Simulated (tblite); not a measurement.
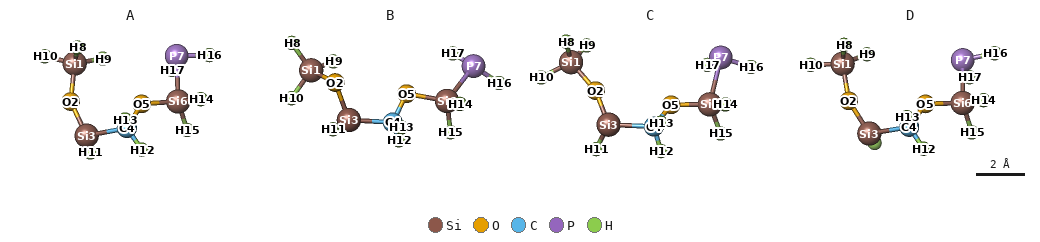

4 geometries from one relaxation of CH10O2PSi3 (multiplicity 2), in shuffled order. A ball-and-stick model, seen at a tilt.

Computed with GFN2-xTB geometry optimisation, gas phase (tblite 0.8.0). 

**Order the frames from highest to lowest energy.**

B, C, D, A. They are steps 0, 39, 94, 193, at +47.4 kcal/mol, +5.22 kcal/mol, +1.02 kcal/mol relative to the last. Over 193 geometry steps the energy falls by 47.4 kcal/mol. The largest move after the best rigid fit is that of H8, 2.06 Å. Largest moves by element: H 2.06 Å, P 1.61 Å, O 1.42 Å, Si 1.04 Å, C 0.71 Å. Among the contacts that change: Si1–Si3 2.741 → 3.136 Å, O2–Si3 1.731 → 1.616 Å, O5–Si6 1.721 → 1.610 Å, Si1–O2 1.719 → 1.634 Å. Among the angles between lasting bonds that change: Si1–O2–Si3 105.2° → 149.5°, C4–O5–Si6 105.1° → 128.8°, H16–P7–H17 107.1° → 92.1°. Among other motions, groups turn about Si1–O2 by about 115°, O2–Si3 by about 95°, C4–O5 by about 45°. Cost: 1.6 s on 1 thread of Arm Neoverse V2 (shared host).
